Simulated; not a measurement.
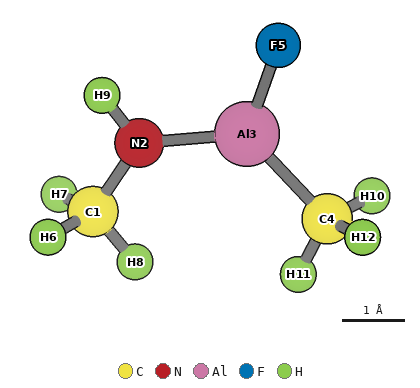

Figure 1. The input geometry (ball-and-stick view, seen at a tilt; atoms are numbered from 1 in the order of the input). Sticks mark near contacts.

## Run report: C2H7AlFN, single-point calculation

System: C2H7AlFN, multiplicity 2, SMILES C[NH][Al]([CH3])[F].
Method: UHF/x2c-TZVPPall.

The geometry comes from this level: PBE0-D4/def2-TZVP.

**Input file**
```yaml
crystal:
  periodic: [false, false, false]
  atoms:
    - {symbol: C, position_ang: [-1.782808, 0.362846, -0.472647]}
    - {symbol: N, position_ang: [-0.483618, 0.474506, -1.099243]}
    - {symbol: Al, position_ang: [1.099092, 0.058233, -0.443529]}
    - {symbol: C, position_ang: [1.401202, -0.662856, 1.329109]}
    - {symbol: F, position_ang: [2.381312, 0.322499, -1.458291]}
    - {symbol: H, position_ang: [-2.288047, 1.331797, -0.381309]}
    - {symbol: H, position_ang: [-2.453813, -0.311787, -1.017756]}
    - {symbol: H, position_ang: [-1.679107, -0.039139, 0.538333]}
    - {symbol: H, position_ang: [-0.545143, 0.845300, -2.035833]}
    - {symbol: H, position_ang: [1.877304, -1.646175, 1.273376]}
    - {symbol: H, position_ang: [0.476021, -0.771656, 1.899805]}
    - {symbol: H, position_ang: [2.074506, -0.018668, 1.901984]}
basis:
  gaussian: {orbitals: x2c-TZVPPall}
magnetization: {spin_polarized: true, initial_magnetization: 1}
hamiltonian: {xc: {name: HF}}
accuracy: high
output: {forces: true}
```

Launch command:
```bash
dft run in.yaml --threads 4 --pin off --events-out ev --progress --plain --max-ram 10444MiB
```

**Output**
```
Error: a molecule whose nuclei and cores have a total charge of 48 cannot have a net charge of 0 together with 1 unpaired electrons
```

**Outcome**

- outcome: refused by the program
- hardware: 4 threads of AMD EPYC, 15 GiB of memory available, shared host

**What went wrong**

This input holds a deliberate fault: the charge and multiplicity don't fit the number of electrons. The program refused the input: “a molecule whose nuclei and cores have a total charge of 48 cannot have a net charge of 0 together with 1 unpaired electrons”

Timing: the run behind this (12 atoms in its input) lasted 0.05 s of wall time on 4 threads of AMD EPYC 9R45. The machine was shared, so the time is rough. The program was a development build.
